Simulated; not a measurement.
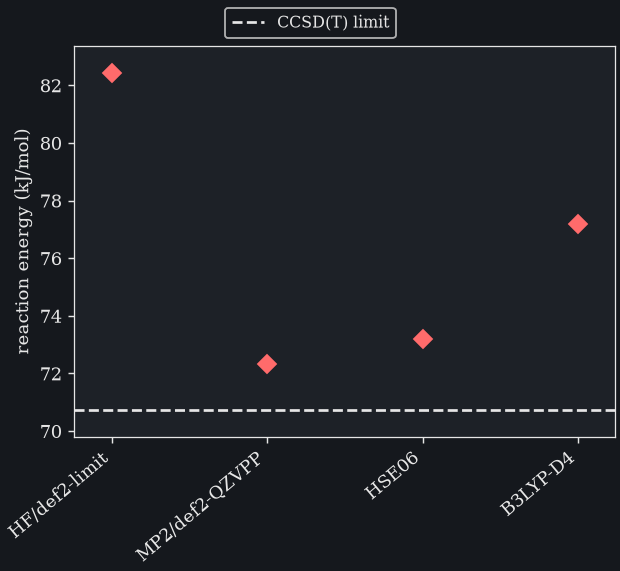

Electronic reaction energy of BH₂Cl (BCl) + AsH₃ ([AsH3]) → BAsH₄ (B[AsH2]) + HCl (Cl) (SMILES in brackets) at several levels (functionals in def2-TZVPP unless a basis is named), isolated molecules at PBE0-D4 triple-zeta geometries, minima by their frequencies, no zero-point or thermal terms. The line is frozen-core CCSD(T) at the basis limit (MP2 extrapolated from triple and quadruple zeta, plus CCSD(T) less MP2 in a smaller set). No dispersion term is added to HSE06. The distance of MP2/def2-QZVPP to the limit includes basis error.

Question: What do zero-point energy and temperature add?

Answer: Zero-point change −1.3 kJ/mol; at 298.15 K and 1 bar the CCSD(T) limit plus thermal terms gives an enthalpy of reaction of 70.5 and a free energy of 71.1 kJ/mol (harmonic PBE0-D4 modes, ideal gas).

Question: Give the values.

Answer:
| level | kJ/mol | less CCSD(T) limit |
| --- | --- | --- |
| HF/def2-limit | 82.4 | 11.7 |
| MP2/def2-QZVPP | 72.3 | 1.6 |
| HSE06 | 73.2 | 2.5 |
| B3LYP-D4 | 77.2 | 6.4 |
| CCSD(T) limit | 70.7 | 0.0 |

Caveats: no scalar relativity up to krypton; outer-core shells are correlated without core-valence functions, which makes the correlated values less sure.
